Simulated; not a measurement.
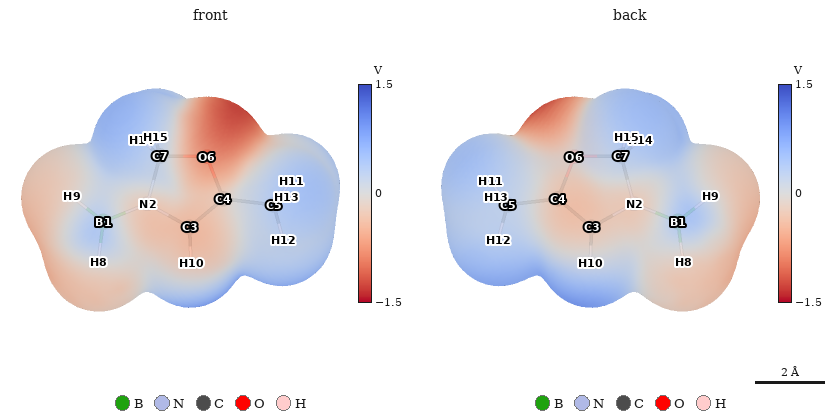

The picture shows: C₄H₈BNO. The electrostatic potential painted on the density surface at 0.001 e/bohr³, seen from the front and from behind; the colour scale runs from red (negative) to blue (positive).

Level of theory: RHF/def2-SVP.

```yaml
atoms:
  - { symbol: B, position_ang: [-0.9509, 0.6781, 2.4101] }
  - { symbol: N, position_ang: [-0.6176, 0.4324, 1.0829] }
  - { symbol: C, position_ang: [0.1566, -0.6269, 0.5486] }
  - { symbol: C, position_ang: [0.4107, -0.3772, -0.7234] }
  - { symbol: C, position_ang: [1.1939, -1.1050, -1.7544] }
  - { symbol: O, position_ang: [-0.1547, 0.8026, -1.1090] }
  - { symbol: C, position_ang: [-0.9959, 1.2341, -0.0732] }
  - { symbol: H, position_ang: [-0.5904, -0.0898, 3.2597] }
  - { symbol: H, position_ang: [-1.5978, 1.6551, 2.6774] }
  - { symbol: H, position_ang: [0.4747, -1.4548, 1.1580] }
  - { symbol: H, position_ang: [0.5613, -1.3528, -2.6086] }
  - { symbol: H, position_ang: [1.6115, -2.0225, -1.3437] }
  - { symbol: H, position_ang: [2.0087, -0.4753, -2.1170] }
  - { symbol: H, position_ang: [-0.8542, 2.2978, 0.1004] }
  - { symbol: H, position_ang: [-2.0363, 1.0486, -0.3571] }
```

Where is the surface potential most negative and most positive?

The most negative region (about −1.2 V) lies over O6, the most positive (about +0.9 V) over H10. O6 is a likely acceptor of a hydrogen bond.

The run behind this (15 atoms in its input) needed 58 s on 2 threads of AMD EPYC 7R13 (Zen 3), with a peak memory of 0.38 GiB. Command: `dft run input.yaml --threads 2 --pin off --max-ram 3072MiB --backend cpu --events-out ev --progress --plain --runs-dir out`. The host was shared with other jobs. The program was a development build.
